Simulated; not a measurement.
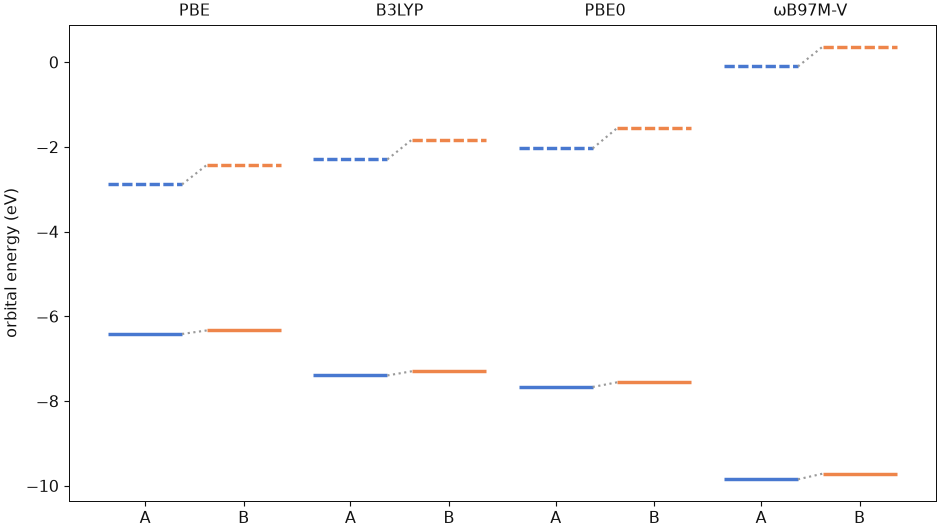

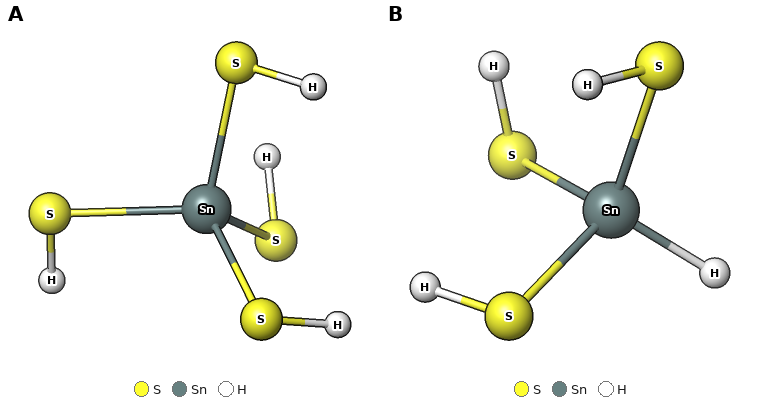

One change: A, SnH₄S₄ (SMILES [SH][Sn]([SH])([SH])[SH]), becomes B, SnH₄S₃ (SMILES [SH][SnH]([SH])[SH]). SH on Sn is replaced by H. HOMO (solid) and LUMO (dashed) computed in def2-TZVPP at PBE0-D4/def2-TZVP geometries, both minima by their frequencies, gas phase. Empty levels above zero depend strongly on the basis.

What does the change do to HOMO and LUMO?

Answer. PBE: the HOMO rises by 0.08 eV, the LUMO rises by 0.46 eV, and the separation goes from 3.53 to 3.91 eV. B3LYP: the HOMO rises by 0.10 eV, the LUMO rises by 0.47 eV, and the separation goes from 5.10 to 5.47 eV. PBE0: the HOMO rises by 0.11 eV, the LUMO rises by 0.48 eV, and the separation goes from 5.63 to 6.01 eV. ωB97M-V: the HOMO rises by 0.13 eV, the LUMO rises by 0.47 eV, and the separation goes from 9.75 to 10.08 eV.

Do the functionals agree on the effect?

Answer. They agree on the direction for both levels; the HOMO shift lies between 0.08 and 0.13 eV and the LUMO shift between 0.46 and 0.48 eV, while the separations themselves differ by up to 6.2 eV between functionals.

Known limits of this run: core potentials past krypton; spin-orbit coupling is left out, and with Sn it can shift these values.
